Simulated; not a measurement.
## Run report: CH₃F₃Si, single-point calculation

System: CH₃F₃Si, SMILES FC[SiH](F)F.
Method: RKS M06-2X/def2-TZVPP.

The geometry comes from this level: PBE0-D4/def2-TZVP.

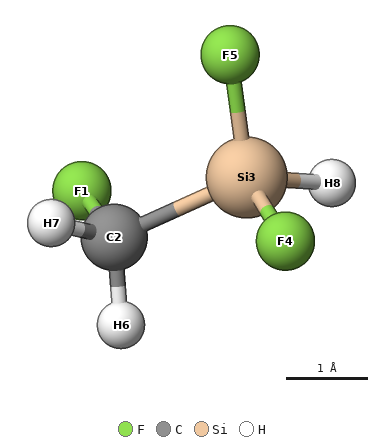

*The structure (ball-and-stick view, seen at a tilt; atoms are numbered from 1 in the order of the input).*

Bond lengths as drawn: C–F 1.39 Å, C–H 1.10 Å, C–Si 1.87 Å, F–Si 1.58 to 1.59 Å and H–Si 1.47 Å.

Input file:
```yaml
crystal:
  periodic: [false, false, false]
  atoms:
    - {symbol: F, position_ang: [-0.819930, 1.741805, -0.078859]}
    - {symbol: C, position_ang: [-0.018852, 0.798203, 0.553812]}
    - {symbol: Si, position_ang: [0.026706, -0.766748, -0.476501]}
    - {symbol: F, position_ang: [0.834367, -1.854782, 0.351834]}
    - {symbol: F, position_ang: [0.820701, -0.497841, -1.821434]}
    - {symbol: H, position_ang: [-0.431127, 0.603217, 1.549986]}
    - {symbol: H, position_ang: [0.983412, 1.220490, 0.684034]}
    - {symbol: H, position_ang: [-1.303076, -1.301544, -0.818672]}
basis:
  gaussian: {orbitals: def2-TZVPP, fitting: {mean_field: cc-pVTZ-jkfit}, nuclear_model: gaussian}
hamiltonian: {xc: {name: M06-2X}}
scf: {lower_state_search: full}
output: {forces: true}
```

Launch command:
```bash
dft run in.yaml --threads 2 --pin off --events-out ev --progress --plain --max-ram 4352MiB
```

The program's output:
```
Error: YAML parse error: error: line 14 column 19: hamiltonian.xc: no functional is named "M06-2X"; the names, which are not case-sensitive, are SVWN5, SPW92, PBE, PBE0, PBEsol, revPBE, revPBE0, RPBE, rPW86-PBE, HSE06, wPBEh, LC-wPBE, HISS, HF, BLYP, B3LYP, B3LYP5, BHLYP, CAM-B3LYP, r2SCAN, r2SCANh, r2SCAN0, r2SCAN50, B97, wB97, wB97X, wB97X-V, B97M-V, wB97M-V, B2PLYP, B2GP-PLYP, PBE0-DH, PBE-QIDH
  --> <input>:14:19
   |
12 | basis:
13 |   gaussian: {orbitals: def2-TZVPP, fitting: {mean_field: cc-pVTZ-jkfit}, nuclear_mo…
14 | hamiltonian: {xc: {name: M06-2X}}
   |                   ^ hamiltonian.xc: no functional is named "M06-2X"; the names, which are not case-sensitive, are SVWN5, SPW92, PBE, PBE0, PBEsol, revPBE, revPBE0, RPBE, rPW86-PBE, HSE06, wPBEh, LC-wPBE, HISS, HF, BLYP, B3LYP, B3LYP5, BHLYP, CAM-B3LYP, r2SCAN, r2SCANh, r2SCAN0, r2SCAN50, B97, wB97, wB97X, wB97X-V, B97M-V, wB97M-V, B2PLYP, B2GP-PLYP, PBE0-DH, PBE-QIDH
15 | scf: {lower_state_search: full}
16 | output: {forces: true}
   |
```

Outcome:

- outcome: refused by the program
- hardware: 2 threads of Arm Neoverse V1, 23 GiB of memory available, shared host

Diagnosis:

This input holds a deliberate fault: method. The program refused the input: “YAML parse error: error: line 14 column 19: hamiltonian.xc: no functional is named "M06-2X" …”

Timing: the run behind this (8 atoms in its input) lasted 0.05 s of wall time on 2 threads of Arm Neoverse V1. The machine was shared, so the time is rough. The program was a development build.
